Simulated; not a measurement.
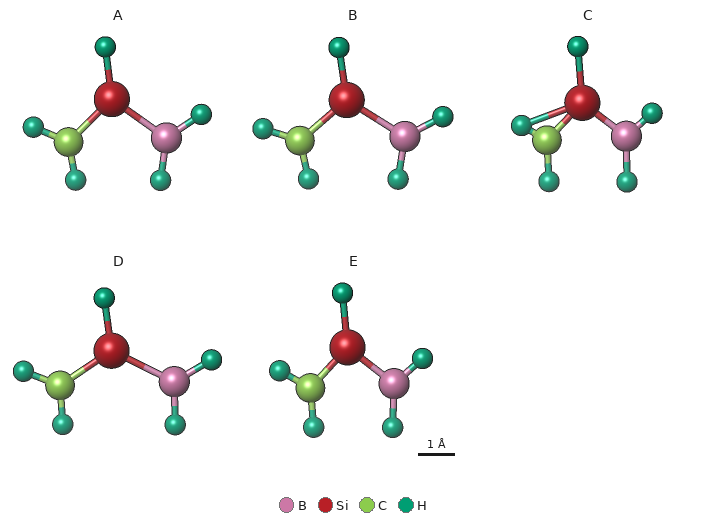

5 geometries from one relaxation of CH5BSi, in shuffled order. Style: ball-and-stick. Shown face on.

The calculation used RKS PBE-D4/def2-SVP. (force threshold 0.03 eV/Å; at most 250 steps)

**Order the frames from highest to lowest energy.**

C, E, A, B, D. They are steps 0, 1, 3, 4, 9, at +242.3 kcal/mol, +103.1 kcal/mol, +16.5 kcal/mol, +3.75 kcal/mol relative to the last. Over 9 geometry steps the energy falls by 242.3 kcal/mol. Largest force component: 16 eV/Å at the start, 0.0047 eV/Å at the end. An H atom moves most after the best rigid fit: 0.83 Å. By element the largest moves are H 0.83 Å, B 0.50 Å, C 0.47 Å, Si 0.06 Å. Some distances before and after: B–C 2.235 → 3.213 Å, H–Si 1.982 → 2.822 Å, H–Si 1.825 → 2.544 Å, B–Si 1.555 → 1.967 Å. Bond angles that change, for instance: B–Si–C 96.0° → 119.5°, Si–B–H 100.7° → 123.2°, Si–C–H 103.3° → 124.6°.

Timing: the run behind this (8 atoms in its input) took 11 s of wall time on 2 threads of Arm Neoverse V1. Command: `dft run in.yaml --threads 2 --pin off --events-out ev --progress --plain --max-ram 4352MiB`. The host was shared, and the program was a development build.
